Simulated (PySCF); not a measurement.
**Geometry relaxation of C$_{3}$H$_{4}$F$_{2}$Si**

C$_{3}$H$_{4}$F$_{2}$Si, SMILES FCC#C[SiH2]F, computed with PBE0-D3(BJ)/def2-SVP geometry optimisation, gas phase (PySCF 2.14.0).

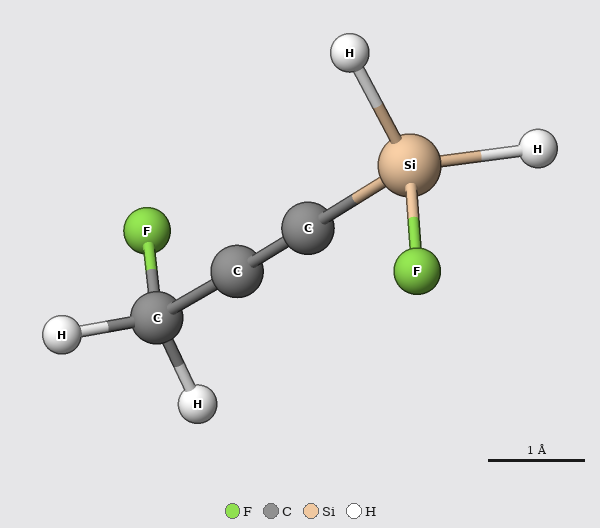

The starting structure (ball-and-stick view, seen at a tilt). Bond lengths as drawn: C–C 1.26 to 1.43 Å, C–F 1.35 Å, C–H 1.08 to 1.09 Å, C–Si 1.81 Å, F–Si 1.60 Å and H–Si 1.44 to 1.49 Å.

### The input
```
{"job": {"xc": "PBE0", "basis": "def2-SVP", "d3": "d3bj", "grid": 1, "shake": 0.01, "kind": "geom"}, "charge": 0, "multiplicity": 1}
F     -2.848410     0.849240    -0.159700
C     -2.189860    -0.308460    -0.365700
C     -0.782730    -0.130920    -0.149300
C      0.445760     0.055600     0.047430
Si     2.210820     0.328880     0.336940
F      2.944190    -1.069330     0.091250
H     -2.369090    -0.617460    -1.397420
H     -2.583840    -1.032330     0.333820
H      2.460940     0.662480     1.762840
H      2.762660     1.241360    -0.634930
```

The first line tells a small driver script what to run in PySCF; the rest is the geometry in Å.

Run on 1 CPU thread, shared host.

Run as:
```bash
OMP_NUM_THREADS=1 python <driver script> task.json out
```

### Output
```
step   0  E = -605.09767570  max force = 0.090675
step   1  E = -605.10128761  max force = 0.015765
step   2  E = -605.10247714  max force = 0.011276
step   3  E = -605.10420014  max force = 0.003207
step   4  E = -605.10439477  max force = 0.002796
step   5  E = -605.10453887  max force = 0.000810
step   6  E = -605.10457043  max force = 0.000726
step   7  E = -605.10458749  max force = 0.000672
step   8  E = -605.10458997  max force = 0.000284
optimisation converged
```

### Trajectory as extended XYZ (Å, eV, eV/Å), 9 frames, from step=0 to step=8
```
10
Properties=species:S:1:pos:R:3:forces:R:3 step=0 energy=-16465.54643
F    -2.8484    0.8492   -0.1597   -0.6252   0.9961   0.1379
C    -2.1899   -0.3085   -0.3657   -0.0836   0.2219  -0.2428
C    -0.7827   -0.1309   -0.1493    4.6627   0.5906   0.7195
C     0.4458    0.0556    0.0474   -4.0757  -0.4842  -0.6311
Si    2.2108    0.3289    0.3369   -0.2800  -0.1592   0.7040
F     2.9442   -1.0693    0.0912    0.5131  -0.9714  -0.1825
H    -2.3691   -0.6175   -1.3974   -0.0765  -0.4033  -0.3438
H    -2.5838   -1.0323    0.3338   -0.2365  -0.8115   0.3251
H     2.4609    0.6625    1.7628   -0.0473   0.2625  -0.0426
H     2.7627    1.2414   -0.6349    0.2491   0.7584  -0.4437
10
Properties=species:S:1:pos:R:3:forces:R:3 step=1 energy=-16465.64472
F    -2.8713    1.0552   -0.1837    0.0550  -0.0741  -0.0191
C    -2.1901   -0.1165   -0.3877   -0.0930   0.3944   0.0402
C    -0.7556    0.0272   -0.1593    0.2591  -0.8107   0.2436
C     0.4315   -0.1481    0.0839   -0.3126   0.7246  -0.2109
Si    2.2145    0.1256    0.3601    0.0634  -0.3736   0.0684
F     3.0042   -1.2747    0.1156   -0.0189   0.0699  -0.0010
H    -2.3622   -0.4480   -1.4261   -0.0317  -0.0733   0.0153
H    -2.5839   -0.8784    0.3108    0.0370  -0.0017  -0.1168
H     2.4404    0.5234    1.7734    0.0243   0.0744  -0.0321
H     2.7228    1.1126   -0.6223    0.0173   0.0699   0.0125
10
Properties=species:S:1:pos:R:3:forces:R:3 step=2 energy=-16465.67709
F    -2.8573    1.0601   -0.1817    0.0486  -0.0571  -0.0125
C    -2.1951   -0.1202   -0.3875   -0.0111   0.2592   0.0062
C    -0.7591   -0.0034   -0.1499   -0.0618  -0.5798   0.1037
C     0.4309   -0.1358    0.0847    0.0467   0.5463  -0.0992
Si    2.2184    0.1263    0.3610    0.0044  -0.2197   0.0155
F     3.0073   -1.2721    0.1124   -0.0259   0.0411   0.0034
H    -2.3713   -0.4528   -1.4252   -0.0032  -0.0156   0.0002
H    -2.6026   -0.8825    0.2987   -0.0160  -0.0260  -0.0209
H     2.4521    0.5373    1.7688    0.0121   0.0304  -0.0101
H     2.7272    1.1214   -0.6165    0.0061   0.0212   0.0138
10
Properties=species:S:1:pos:R:3:forces:R:3 step=3 energy=-16465.72397
F    -2.8103    1.0596   -0.1719   -0.0343   0.0800   0.0244
C    -2.2029   -0.1429   -0.3816    0.0250  -0.1649  -0.0436
C    -0.7685   -0.0866   -0.1247   -0.1049  -0.0590  -0.0433
C     0.4304   -0.0741    0.0826    0.1613   0.1210   0.0265
Si    2.2232    0.1424    0.3587   -0.0110   0.1273  -0.0316
F     2.9817   -1.2661    0.0981   -0.0027  -0.0688   0.0031
H    -2.3808   -0.4653   -1.4230    0.0314   0.0544  -0.0226
H    -2.6584   -0.9031    0.2751   -0.0384   0.0046   0.0722
H     2.4836    0.5705    1.7566   -0.0186  -0.0527   0.0255
H     2.7525    1.1439   -0.6050   -0.0077  -0.0419  -0.0106
10
Properties=species:S:1:pos:R:3:forces:R:3 step=4 energy=-16465.72927
F    -2.8098    1.0546   -0.1661   -0.0314   0.0611   0.0183
C    -2.2037   -0.1493   -0.3777    0.0231  -0.1438  -0.0260
C    -0.7689   -0.0888   -0.1224   -0.0598   0.0096  -0.0297
C     0.4308   -0.0431    0.0783    0.0729   0.0518   0.0164
Si    2.2249    0.1494    0.3545    0.0071   0.0908  -0.0090
F     2.9540   -1.2750    0.0924    0.0022  -0.0554  -0.0006
H    -2.3777   -0.4660   -1.4217    0.0113   0.0359  -0.0029
H    -2.6628   -0.9086    0.2794   -0.0080   0.0163   0.0309
H     2.4898    0.5645    1.7558   -0.0131  -0.0367   0.0122
H     2.7737    1.1407   -0.6077   -0.0044  -0.0295  -0.0095
10
Properties=species:S:1:pos:R:3:forces:R:3 step=5 energy=-16465.73319
F    -2.8236    1.0480   -0.1551   -0.0080   0.0031   0.0052
C    -2.2042   -0.1512   -0.3713    0.0171  -0.0190   0.0063
C    -0.7685   -0.0690   -0.1246    0.0098   0.0416  -0.0048
C     0.4317    0.0056    0.0687   -0.0404  -0.0025  -0.0067
Si    2.2289    0.1526    0.3470    0.0082  -0.0154   0.0136
F     2.9056   -1.2992    0.0833    0.0038   0.0006  -0.0011
H    -2.3773   -0.4628   -1.4167   -0.0102  -0.0031   0.0107
H    -2.6529   -0.9118    0.2922    0.0136   0.0033  -0.0145
H     2.4980    0.5427    1.7548    0.0021  -0.0027  -0.0046
H     2.8128    1.1235   -0.6134    0.0040  -0.0060  -0.0043
10
Properties=species:S:1:pos:R:3:forces:R:3 step=6 energy=-16465.73405
F    -2.8357    1.0454   -0.1493    0.0043  -0.0180   0.0012
C    -2.2045   -0.1479   -0.3685    0.0043   0.0272   0.0120
C    -0.7689   -0.0520   -0.1282    0.0102   0.0237   0.0004
C     0.4315    0.0230    0.0636   -0.0284  -0.0029  -0.0068
Si    2.2304    0.1497    0.3441    0.0023  -0.0373   0.0083
F     2.8887   -1.3108    0.0797    0.0002   0.0126   0.0008
H    -2.3804   -0.4608   -1.4128   -0.0092  -0.0099   0.0064
H    -2.6415   -0.9120    0.2984    0.0092  -0.0050  -0.0154
H     2.5018    0.5318    1.7534    0.0033   0.0067  -0.0051
H     2.8289    1.1121   -0.6156    0.0038   0.0028  -0.0018
10
Properties=species:S:1:pos:R:3:forces:R:3 step=7 energy=-16465.73451
F    -2.8481    1.0426   -0.1417    0.0092  -0.0200   0.0004
C    -2.2049   -0.1434   -0.3653   -0.0089   0.0345   0.0074
C    -0.7693   -0.0349   -0.1321    0.0050   0.0007   0.0029
C     0.4314    0.0362    0.0584   -0.0028  -0.0002  -0.0037
Si    2.2315    0.1451    0.3409   -0.0007  -0.0228  -0.0016
F     2.8769   -1.3211    0.0765   -0.0036   0.0095   0.0024
H    -2.3849   -0.4587   -1.4081   -0.0023  -0.0047  -0.0008
H    -2.6288   -0.9128    0.3035    0.0010  -0.0080  -0.0052
H     2.5052    0.5240    1.7506    0.0017   0.0072  -0.0021
H     2.8414    1.1014   -0.6178    0.0015   0.0038   0.0003
10
Properties=species:S:1:pos:R:3:forces:R:3 step=8 energy=-16465.73458
F    -2.8504    1.0417   -0.1375    0.0045  -0.0093   0.0017
C    -2.2051   -0.1421   -0.3638   -0.0073   0.0146   0.0029
C    -0.7694   -0.0318   -0.1327    0.0005  -0.0023   0.0022
C     0.4314    0.0382    0.0568    0.0036  -0.0012  -0.0022
Si    2.2317    0.1437    0.3393   -0.0004  -0.0052  -0.0020
F     2.8752   -1.3232    0.0756   -0.0022   0.0027   0.0017
H    -2.3867   -0.4575   -1.4063    0.0003   0.0013  -0.0015
H    -2.6259   -0.9139    0.3043   -0.0001  -0.0048  -0.0014
H     2.5062    0.5241    1.7484    0.0007   0.0037  -0.0009
H     2.8434    1.0992   -0.6193    0.0006   0.0005  -0.0004
```

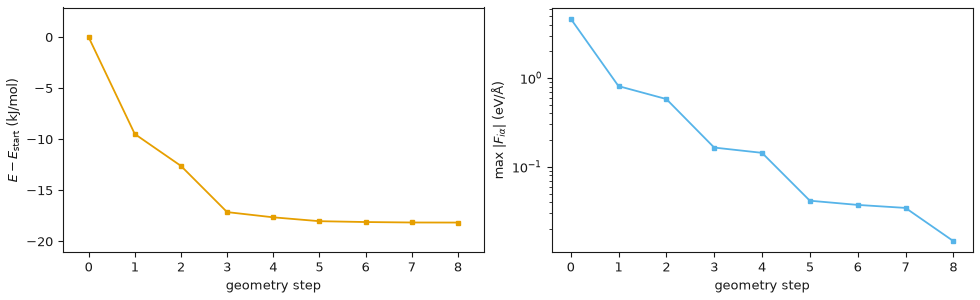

Progress of the relaxation, step by step (steps are counted from 0).

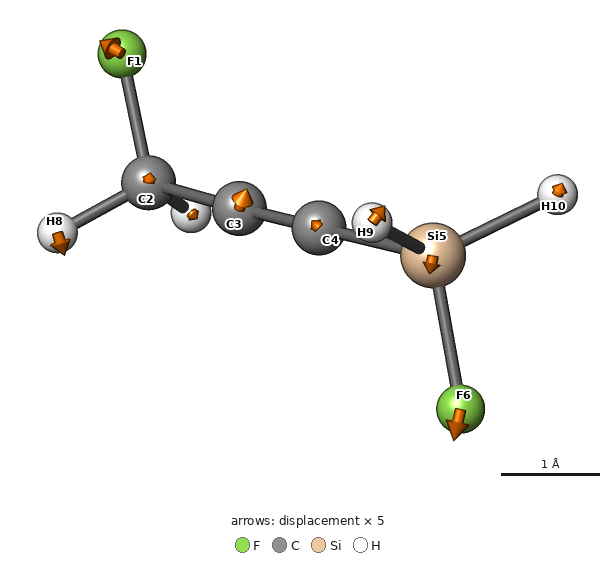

The starting structure with the displacements as orange arrows, magnified 5 times (ball-and-stick view, seen at a tilt). The two geometries are laid on each other by the best rigid fit. The atom that moves furthest after the best rigid fit is F6 (0.069 Å). Largest moves by element: F 0.069 Å, C 0.054 Å, H 0.051 Å, Si 0.040 Å. Distances before and after: Si5–H10 1.443 → 1.485 Å, C3–C4 1.258 → 1.218 Å, Si5–F6 1.598 → 1.623 Å, C2–C3 1.435 → 1.458 Å. Among the angles that change: H9–Si5–H10 116.1° → 111.8°, H7–C2–H8 111.2° → 108.0°, F6–Si5–H9 105.5° → 108.2°. The energy falls by 18.2 kJ/mol in 8 geometry steps. The largest force component goes from 4.7 to 0.015 eV/Å. (Atoms are counted from 1 in the order of the input.)

### Results in brief

| quantity | value |
| --- | --- |
| outcome | converged |
| total energy | −605.104590 hartree |
| dipole moment | 0.82 D |
| point group | Cs |
| wall time | 52 s |
| peak memory | 0.43 GiB |

Hardware: one thread of Arm Neoverse N1. The machine was shared with other jobs.
